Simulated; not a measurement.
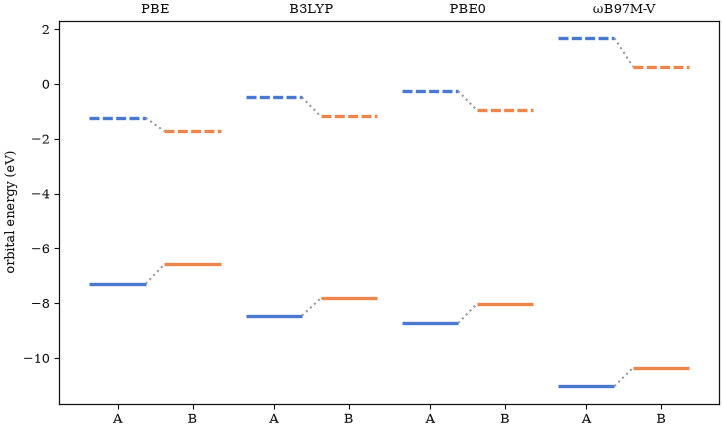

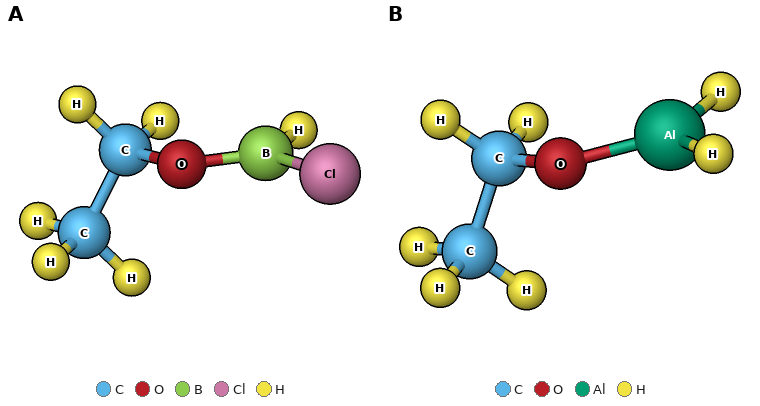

One change: A, C₂H₆BClO (SMILES CCOBCl), becomes B, C₂H₇AlO (SMILES CC[O][AlH2]). BHCl (bound through B) on O is replaced by AlH₂. HOMO (solid) and LUMO (dashed) computed in def2-TZVPP at PBE0-D4/def2-TZVP geometries, both minima by their frequencies, gas phase. Empty levels above zero depend strongly on the basis.

**What does the change do to HOMO and LUMO?**

PBE: the HOMO rises by 0.72 eV, the LUMO falls by 0.49 eV, and the separation goes from 6.05 to 4.85 eV. B3LYP: the HOMO rises by 0.64 eV, the LUMO falls by 0.70 eV, and the separation goes from 7.97 to 6.64 eV. PBE0: the HOMO rises by 0.70 eV, the LUMO falls by 0.71 eV, and the separation goes from 8.47 to 7.06 eV. ωB97M-V: the HOMO rises by 0.68 eV, the LUMO falls by 1.06 eV, and the separation goes from 12.70 to 10.96 eV.

**Do the functionals agree on the effect?**

They agree on the direction for both levels; the HOMO shift lies between 0.64 and 0.72 eV and the LUMO shift between −1.06 and −0.49 eV, while the separations themselves differ by up to 6.6 eV between functionals.

Caveats: one conformer of each flexible molecule.
